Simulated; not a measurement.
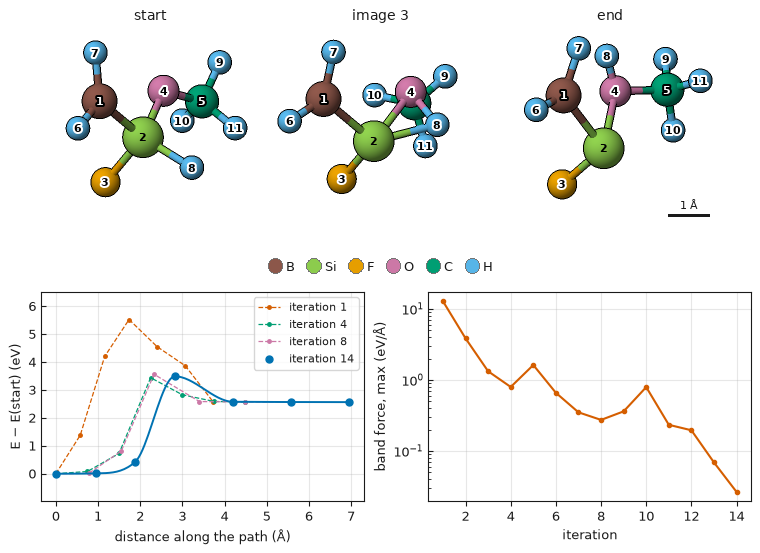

A nudged-elastic-band calculation for CH$_{6}$BFOSi. Images are numbered from 0 (start) to 6 (end). The plot follows the band through its iterations. A ball-and-stick model, seen from a free direction.

Method: RKS CAM-B3LYP-D4/6-31G*. Run with 5 movable images; climbing image; force threshold 0.05 eV/Å; iteration limit 60; starting path through a guess of the saddle point.

**Did the band converge, and can the barrier be trusted?**

The result is final at these settings. The band converged in 14 iterations. The largest component of the band force went from 13 to 0.027 eV/Å. The climbing image converged on the top of the path. Its vibrational analysis gives one imaginary mode (1598i cm⁻¹), as a transition state must have. The first iteration put the highest image at 5.52 eV. Forward barrier 3.49 eV, backward barrier 0.92 eV, with image 3 at the top; the reaction energy is +2.56 eV.

Wall-clock times: CAM-B3LYP-D4/6-31G* vibrational analysis, 2 min; CAM-B3LYP-D4/6-31G* path search (11 atoms), 3 min. They ran on 2 threads of Arm Neoverse V2. The times give a sense of scale, and aren't a controlled comparison. The hosts were shared, so the times are rough. The program was a development build.
